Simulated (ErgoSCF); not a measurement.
# [GeH3]− (SMILES [H][Ge-]([H])[H]), run twice

Wanted: a single-point energy of [GeH3]−, OLYP/def2-TZVP.

The results are computed with ErgoSCF 3.8.

4 further runs of the same task are left out: 4 set aside as unsound or not needed.

### 1 Starting point

The species is [GeH3]− (4 atoms), meant as a singlet with charge -1. As SMILES, `[H][Ge-]([H])[H]`. Geometry: a GFN2-xTB relaxation, a rough one for these elements and not checked as a minimum.

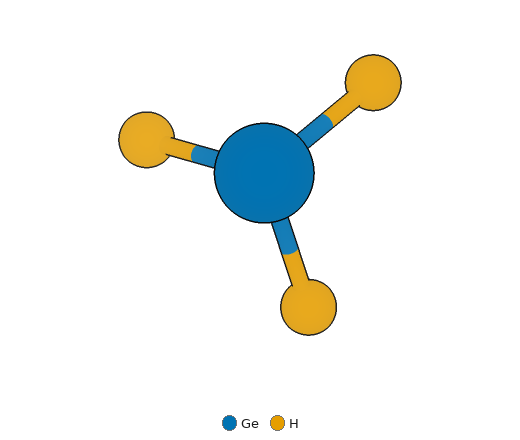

The structure, seen from a chosen angle (germanium blue, hydrogen amber).

### 2 First attempt

Input file geom.xyz:

```xyz
4

Ge    -0.007520     0.005800     0.768010
H      1.421950    -0.031460    -0.244430
H     -0.677460     1.249470    -0.271720
H     -0.736970    -1.223820    -0.251850
```

On the command line:

```bash
$ ergo -m geom.xyz -e 'set_nthreads(1)' -e 'tmpdir = "."' -e 'basis = "df2-TZVP"' -e 'scf.output_mulliken_pop = 1' -e 'scf.max_number_of_iterations = 91' -e 'scf.convergence_threshold = 1e-06' -e 'charge = -1' -e 'run "OLYP"'
```

The log of the run:

```text
INMA ERGO version 3.8
INMA  basis := df2-TZVP
INMA Basis really set to df2-TZVP
INMA  output_mulliken_pop := 1
INMA  max_number_of_iterations := 91
INMA  convergence_threshold := 1e-06
INMA  charge := -1
INMA running OLYP
ERIN error opening file 'df2-TZVP'
ERIN error in read_basisset_file for standard basis set.
ERMA error in basisInfo->add_basisfuncs_for_molecule for main basis set, Basis='df2-TZVP'
```

The script printed:

```text
line 1: RUN failed
line 1: Aborted.
```

It took 1.2 s on 1 thread of Intel Xeon at 2.50GHz (Skylake/Cascade Lake), shared host; peak memory 0.29 GiB.

### 3 Reading the log

The program refused the input.

The log says `ERMA error in basisInfo->add_basisfuncs_for_molecule for main basis set, Basis='df2-TZVP'`. What is wrong: the input names a basis that the program doesn't know. To mend it: basis set def2-TZVP in place of df2-TZVP.

### 4 The mended input

Input file mol.xyz:

```xyz
4
GeH3
Ge    -0.007520     0.005800     0.768010
H      1.421950    -0.031460    -0.244430
H     -0.677460     1.249470    -0.271720
H     -0.736970    -1.223820    -0.251850
```

The basis set def2-TZVP is read from a file made from the Basis Set Exchange's data (not shown).

On the command line:

```bash
$ ergo -m mol.xyz -e 'set_nthreads(1)' -e 'charge = -1' -e 'scf.max_number_of_iterations = 80' -e 'scf.convergence_threshold = 1e-06' -e 'basis = "def2-TZVP"' -e 'scf.output_mulliken_pop = 1' -e 'tmpdir = "."' -e 'run "OLYP"'
```

The log of the run:

```text
[...]
INDF Weighted mixed functional:
[...]
INSC Energy   1 =       -953.66641659317
[...]
INDE PURIFICATION CONVERGED after 24 iterations
[...]
INDE PURIFICATION CONVERGED after 48 iterations
[...]
INDE PURIFICATION CONVERGED after 36 iterations
[...]
INDE PURIFICATION CONVERGED after 36 iterations
[...]
INDE E(LUMO) - E(HOMO) <=          0.18375311351 =          5.00017696957 eV
[...]
INSC Energy  15 =      -2079.36655198244  ( diff     -0.000000000067757 )
[...]
RESC CONVERGED after  15 iterations.
RESC FINAL ENERGY:      -2079.36655198244
[...]
INSC SCF: dipole_moment_x [atomic units] =       0.00751519
INSC SCF: dipole_moment_y [atomic units] =      -0.00233876
INSC SCF: dipole_moment_z [atomic units] =      -0.51763229
[...]
```

Run time: 28 s. Hardware: 1 thread of Intel Xeon at 2.50GHz (Skylake/Cascade Lake), shared host.

### 5 Summary of results

Level: OLYP/def2-TZVP.

| quantity | value |
| --- | --- |
| total energy | -2079.36655 Eh |
